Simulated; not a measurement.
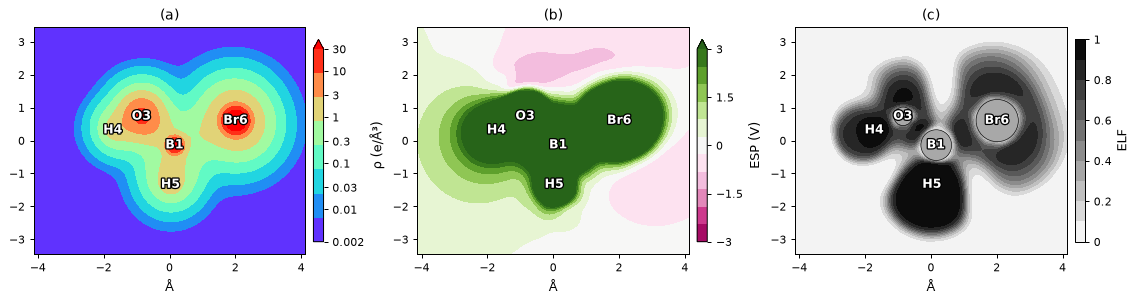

BBrH₂O···H₂. (a) total electron density; (b) molecular electrostatic potential; (c) ELF on the plane of atoms O3, B1 and H5. Grey discs cover the atomic cores in the ELF map.

Not at a stationary point (largest force 1.8 eV/Å).

The calculation used an electronic-structure code, RKS PBE0/def2-SVP.

Input

```
crystal:
  periodic: [false, false, false]
  atoms:
    - { symbol: B, position_ang: [0.0, 0.0, 0.0] }
    - { symbol: H, position_ang: [0.0, 0.0, 1.54] }
    - { symbol: O, position_ang: [1.2211, 0.0, -0.705] }
    - { symbol: H, position_ang: [1.5209, -0.9519, -0.8599] }
    - { symbol: H, position_ang: [-1.0305, 0.0, -0.595] }
    - { symbol: Br, position_ang: [0.1049, 2.2181, 0.7379] }
    - { symbol: H, position_ang: [0.041, 0.8666, 1.7013] }
basis:
  gaussian: { orbitals: def2-SVP }
hamiltonian:
  xc: pbe0
relax:
  f_tol: 0.15
  max_steps: 25
  restrain:
    - { distance: [0, 5], at: 2.04, k: 30.0 }
    - { distance: [6, 1], at: 0.66, k: 30.0 }
    - { distance: [0, 1], at: 2.39, k: 30.0 }
    - { distance: [6, 5], at: 2.75, k: 30.0 }
output:
  orbitals: {}
```

Launched as:

```sh
dft run input.yaml --threads 1 --pin off --max-ram 2048MiB --backend cpu --events-out ev --progress --plain --runs-dir out
```

The fields are those of the run's last geometry, not of the input's.

> Read the bonding off the picture.

- The section cuts through B, O, H and Br sites.
- B–O (1.33 Å): the density is about 2.3 e/Å³ at the midpoint; the ELF peaks at about 0.90 between the atoms: a polar covalent bond.
- B–Br (2.00 Å): ρ at the midpoint is about 0.96 e/Å³, with its minimum of 0.78 e/Å³ about 0.7 Å from B; the ELF peaks at about 0.90 between the atoms, as expected for a polar covalent bond.
- O–H (0.96 Å): the density is about 3.7 e/Å³ at the midpoint; the ELF climbs to about 1 towards the hydrogen, as it does in any bond to H; an ordinary covalent bond to hydrogen.
- B–H (1.20 Å): the density is about 1.2 e/Å³ at the midpoint; the ELF climbs to about 1 towards the hydrogen (an ordinary covalent bond to hydrogen).
- The ELF also peaks beside Br6 and O3, away from the bonds: lone-pair regions.
- Outside the dense part of the complex the potential is most negative (−1.3 V) near O3.

Cost: the PBE0/def2-SVP relaxation behind this (7 atoms in its input) took 18 s of wall time on one thread of Intel Xeon 6975P-C (Granite Rapids), with a peak memory of 0.17 GiB. The host was shared, so the time is rough. The program was a development build.
